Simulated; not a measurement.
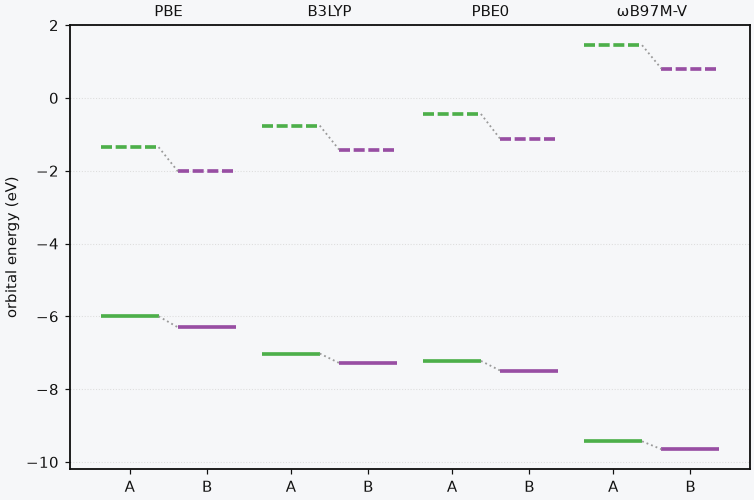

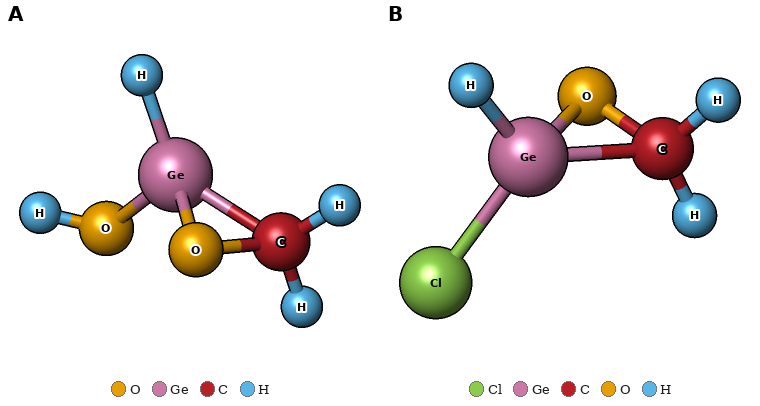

One change: A, CH₄GeO₂ (SMILES [OH][Ge@@H]1[CH2][O]1), becomes B, CH₃ClGeO (SMILES [Cl][Ge@H]1[CH2][O]1). OH on Ge is replaced by Cl. HOMO (solid) and LUMO (dashed) computed in def2-TZVPP at PBE0-D4/def2-TZVP geometries, both minima by their frequencies, gas phase. Empty levels above zero depend strongly on the basis.

**What does the change do to HOMO and LUMO?**

PBE: the HOMO falls by 0.30 eV, the LUMO falls by 0.67 eV, and the separation goes from 4.65 to 4.28 eV. B3LYP: the HOMO falls by 0.26 eV, the LUMO falls by 0.66 eV, and the separation goes from 6.26 to 5.86 eV. PBE0: the HOMO falls by 0.27 eV, the LUMO falls by 0.69 eV, and the separation goes from 6.78 to 6.36 eV. ωB97M-V: the HOMO falls by 0.22 eV, the LUMO falls by 0.64 eV, and the separation goes from 10.88 to 10.46 eV.

**Do the functionals agree on the effect?**

They agree on the direction for both levels; the HOMO shift lies between −0.30 and −0.22 eV and the LUMO shift between −0.69 and −0.64 eV, while the separations themselves differ by up to 6.2 eV between functionals.
